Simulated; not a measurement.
# Be2SO3: one candidate of a structure search

Aim: relax a trial structure of Be2SO3 and see where it ends.

Computed with an electronic-structure code (DFT PBE, scalar-relativistic, plane waves, PAW, unless a step's input says otherwise).

2 further runs of the same task are left out: 1 that didn't finish, 1 set aside as unsound or not needed.

### Step 1. The system as given

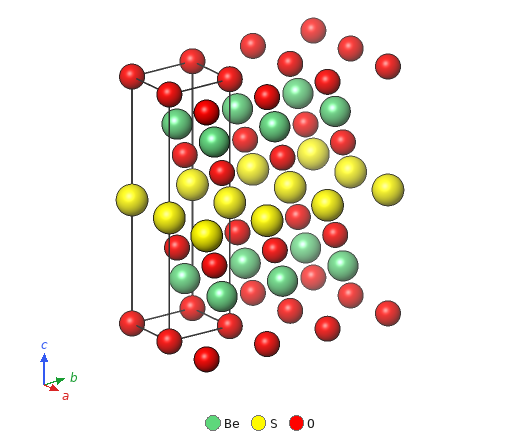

The starting structure, seen slightly off an axis (beryllium green, sulfur yellow, oxygen red). 2×3×1 cells are drawn. Atoms on the faces are drawn again on the opposite ones.

Structure file:

```
CELL_PARAMETERS angstrom
2.97244 0.00000 0.00000
-1.48622 2.57421 0.00000
0.00000 0.00000 7.58768
ATOMIC_POSITIONS crystal
Be 0.33333 0.66667 0.16470
Be 0.66667 0.33333 0.83530
S 0.00000 0.00000 0.50000
O 0.33333 0.66667 0.66500
O 0.66667 0.33333 0.33500
O 0.00000 0.00000 0.00000
```

The cell is invented: species swapped into a database cell of NaFe2O3 (P-3m1, No. 164), with S on the Na sites and Be on the Fe sites. Lengths come from tabulated atomic sizes and are only a guess.

### Step 2. A first look at the guess

Input file input.yaml:

```yaml
crystal:
  lattice:
    - [2.97244225, 0.0, 0.0]
    - [-1.48622112, 2.5742105, 0.0]
    - [0.0, 0.0, 7.58767767]
  atoms:
    - { symbol: Be, position: [0.33333333, 0.66666667, 0.1647] }
    - { symbol: Be, position: [0.66666667, 0.33333333, 0.8353] }
    - { symbol: S, position: [0.0, 0.0, 0.5] }
    - { symbol: O, position: [0.33333333, 0.66666667, 0.66500002] }
    - { symbol: O, position: [0.66666667, 0.33333333, 0.33499998] }
    - { symbol: O, position: [0.0, 0.0, 0.0] }
basis:
  ecutwfc: 420
kpoints:
  mp_grid: { grid: [6, 6, 2] }
hamiltonian:
  xc: pbe
scf:
  occupations: { method: gaussian, width: 0.1 }
  lower_state_search: "off"
output:
  forces: true
  stress: true
  eigenvalues: true
```

Started as:

```console
dft run input.yaml --threads 1 --pin off --max-ram 2560MiB --backend cpu --events-out ev --progress --plain --runs-dir out
```

The program printed (excerpt; [...] marks lines left out):

```text
[...]
SCF converged after 7 iterations
Free energy (F): -2784.116041 eV
[...]
E sigma→0 (E₀):  -2784.102007 eV
Entropy (-TS):   -0.028068 eV (-4.678 meV/atom)
Fermi energy:    8.921587 eV
[...]
--- Forces (eV/Å), atoms counted from 1 ---
  atom   1  Be    -0.00000000     0.00000000    -0.85074200
  atom   2  Be     0.00000000    -0.00000000     0.85074200
  atom   3  S     -0.00000000     0.00000000     0.00000000
  atom   4  O      0.00000000    -0.00000000     3.21499701
  atom   5  O     -0.00000000     0.00000000    -3.21499701
  atom   6  O     -0.00000000     0.00000000     0.00000000
[...]
--- Stress (GPa, compression-positive) ---
       -3.834891      -0.000000       0.000000
       -0.000000      -3.834891       0.000000
       -0.000000       0.000000     -15.058218
  P = ⅓ Tr σ = -7.5760 GPa (-75.760 kbar)
--- Band table (eV; the first three rows and the last of 14) ---
  k-point 0: bands = ["-13.3651", "-11.7312", "-10.9082", "-4.6088", "1.2444", "4.0538", "4.0538", "4.1784", "4.3555", "4.3555", "4.3769", "5.5441", "5.5441", "7.1744", "9.2295", "9.2295", "10.0228", "12.9794", "14.0019", "16.0508"]
[...]
```

It took 3.2 s on 1 thread of Intel Xeon at 2.50GHz (Skylake/Cascade Lake), shared host; peak memory 0.32 GiB.

Read-out: pressure -7.6 GPa, largest force 3.21 eV/Å, gap on this mesh none (metal). A cheap, loose relaxation comes first.

### Step 3. Spin check on a coarse mesh

Changes to input.yaml since step 2:

```diff
@@ -9,5 +9,5 @@
     - { symbol: S, position: [0.0, 0.0, 0.5] }
-    - { symbol: O, position: [0.33333333, 0.66666667, 0.66500002] }
-    - { symbol: O, position: [0.66666667, 0.33333333, 0.33499998] }
-    - { symbol: O, position: [0.0, 0.0, 0.0] }
+    - { symbol: O, position: [0.33333333, 0.66666667, 0.66500002], spin: 1.0 }
+    - { symbol: O, position: [0.66666667, 0.33333333, 0.33499998], spin: 1.0 }
+    - { symbol: O, position: [0.0, 0.0, 0.0], spin: 1.0 }
 basis:
@@ -25 +25,4 @@
   eigenvalues: true
+  populations: true
+magnetization:
+  spin_polarized: true
```

Started as:

```console
dft run input.yaml --threads 1 --pin off --max-ram 2560MiB --backend cpu --events-out ev --progress --plain --runs-dir out
```

The program printed (excerpt; [...] marks lines left out):

```text
[...]
SCF converged after 17 iterations
Magnetization: 0.9917 μB (14.4959 up, 13.5041 down)
Absolute magnetization: 0.9923 μB (∫|ρ↑−ρ↓|, with the PAW one-centre terms)
Spin contamination: 0.0034 ħ² per cell (⟨S²⟩ above its minimum at these occupations)
[...]
        0.000000       0.000000     -14.693732
  P = ⅓ Tr σ = -7.4863 GPa (-74.863 kbar)
--- Band table (eV; the first three rows and the last of 28) ---
[... band rows left out ...]
[...]
--- Löwdin populations: 6 sites ---
  site symbol       q [e]    m [muB]
     0     Be      0.5687     0.0204
     1     Be      0.5687     0.0204
     2      S      5.3165     0.5883
     3      O      6.8336     0.1505
     4      O      6.8336     0.1505
     5      O      7.2320     0.0184
  spilling = 0.023101 (of n_electrons = 28.000000)
```

It took 9.2 s on 1 thread of Intel Xeon at 2.50GHz (Skylake/Cascade Lake), shared host; peak memory 0.33 GiB.

By site:

```csv
atom,moment in the atom's sphere (μB),Löwdin electrons
Be1,0.02,0.57
Be2,0.02,0.57
S3,0.36,5.32
O4,0.14,6.83
O5,0.14,6.83
O6,0.02,7.23
```

The Löwdin counts miss 0.65 of the 28 electrons, which the atomic orbitals do not span, so they are no charges.

The same cell is solved with trial moments on O. The largest site moment that stays is 0.36 μB and the cell's total 0.99 μB. The workflow keeps spin only above 0.25 μB on a site, so spin is kept from here on.

[end of part 1 of 3]
